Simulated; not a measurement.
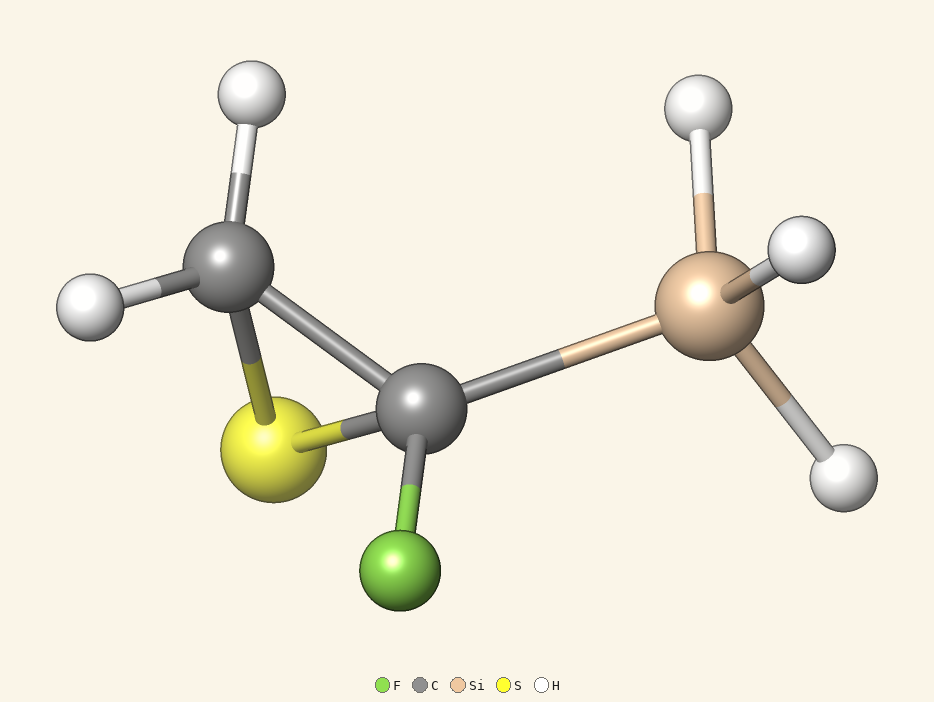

The picture shows a molecular structure as a ball-and-stick model. Every bond is drawn as one stick, whatever its order.

Computed geometry: PBE0-D4/def2-TZVP optimisation.

Describe the molecule.

It has 10 atoms: 2 carbon, 5 hydrogen, 1 fluorine, 1 sulfur and 1 silicon (C2H5FSSi). SMILES: `F[C@]1([SiH3])CS1`. Independent rings (smallest set): 1 of 3 members. Among its groups: thioether, C–F bond, Si–H bond. This geometry has C1 symmetry. Coordination, clear cases only: 1 Si tetrahedral.

More results for the same structure follow; atom numbers are the same in all pictures, views and colours differ.

**Geometry**

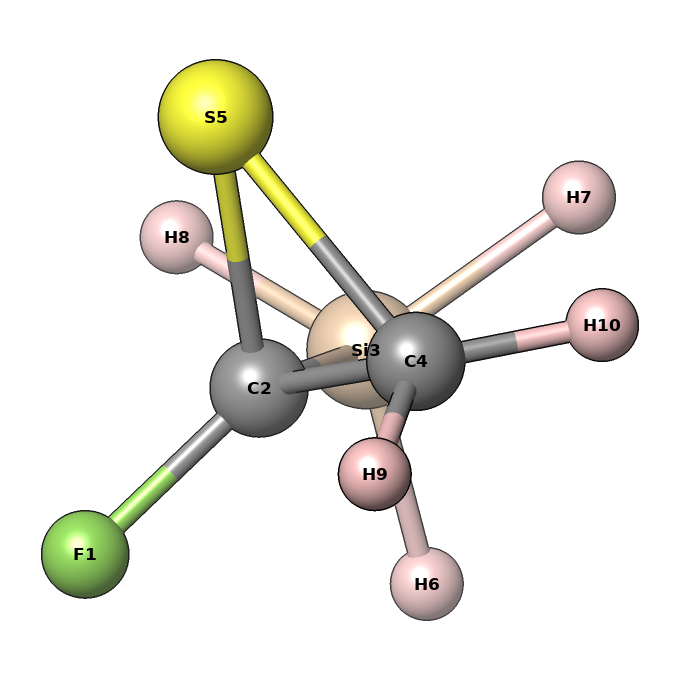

Si3 lies behind C2. The molecule seen a little off the C2–Si3 bond, C2 in front. Distant atoms are faded towards the background colour.

> What is the torsion angle S5–C2–Si3–H6? The sign is positive where the front bond must turn clockwise to cover the back bond.

172°, antiperiplanar (anti).

**Charges**

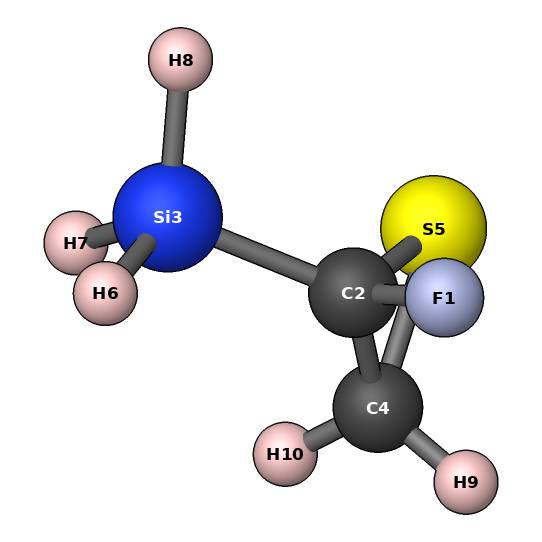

The questions are on Mulliken charges. Properties computed with RKS PBE0-D4/def2-TZVP.

Give the Mulliken charges atom by atom.

```json
{"atom": "F1", "value (e)": "−0.19"}
{"atom": "C2", "value (e)": "0.15"}
{"atom": "Si3", "value (e)": "0.13"}
{"atom": "C4", "value (e)": "−0.23"}
{"atom": "S5", "value (e)": "−0.12"}
{"atom": "H6", "value (e)": "−0.01"}
{"atom": "H7", "value (e)": "−0.01"}
{"atom": "H8", "value (e)": "0.00"}
{"atom": "H9", "value (e)": "0.15"}
{"atom": "H10", "value (e)": "0.15"}
```

**Vibrations**

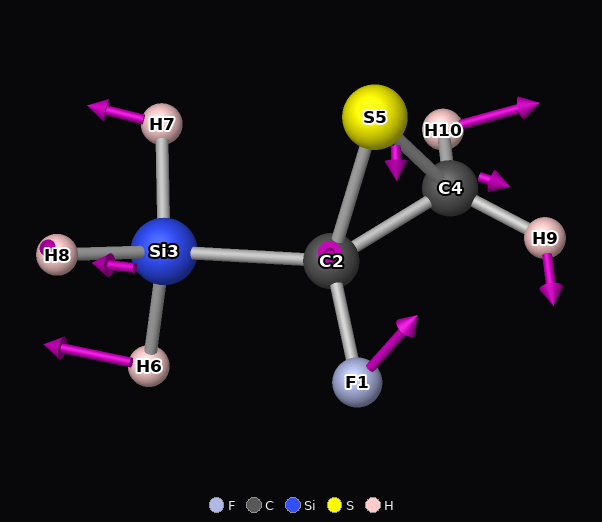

The arrows show one normal mode. Harmonic vibrations computed with RKS PBE0-D4/def2-TZVP at a stationary point of the same level.

> Describe the motion.

Mostly angle bending.

> Estimate its harmonic wavenumber.

340 cm⁻¹; it is mode 4 of 24 counted from the lowest.

**Electronic properties**

Level of theory: RKS B97M-V/def2-TZVPP.

> Give the HOMO–LUMO gap at this level.

5.15 eV.

> Give the HOMO energy (Kohn–Sham orbital) at this level.

−6.24 eV.

**Dipole moment**

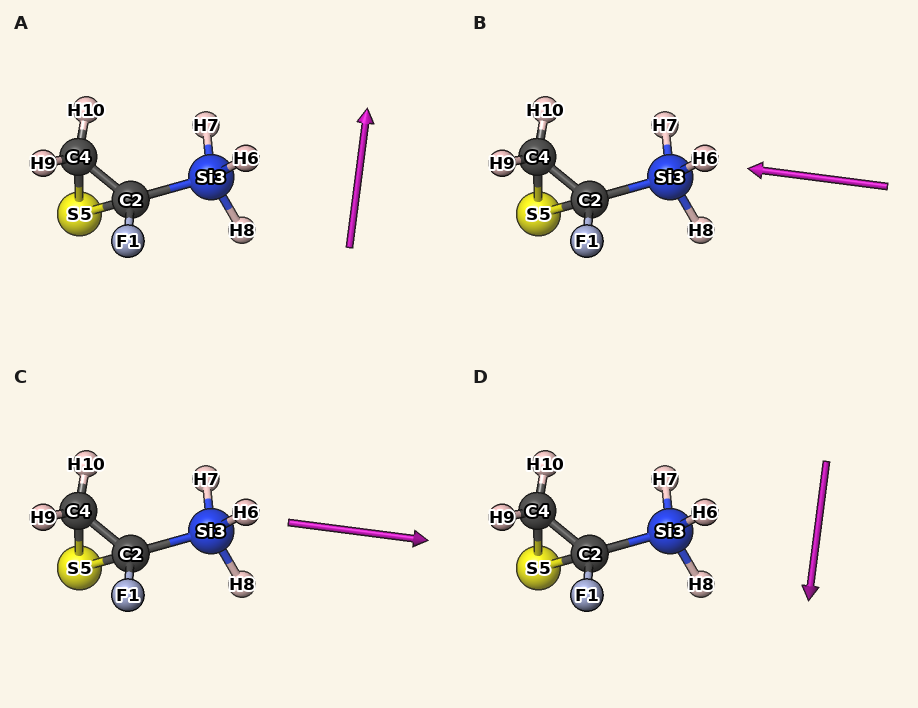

The same molecule four times, each with an arrow. Level of theory: RKS PBE0-D4/def2-TZVP.

> Which arrow points along the dipole moment, from the negative to the positive end?

A. The dipole moment is 1.78 D; it points from the side of F1 to the side of H7, H10 (the outermost atoms at the two ends).

Mulliken values depend strongly on the basis set and can even reverse the polarity of a bond.

Wall-clock times with 10 atoms in the input: B97M-V/def2-TZVPP single point, 8.5 s; PBE0-D4/def2-TZVP relaxation, 23 s; PBE0-D4/def2-TZVP vibrational analysis, 2.3 min. They ran on 4 threads (processor not recorded). Launch command: `dft run in.yaml --threads 4 --pin off --events-out ev --progress --plain --max-ram 10444MiB`. This isn't a like-for-like benchmark. The program was a development build.
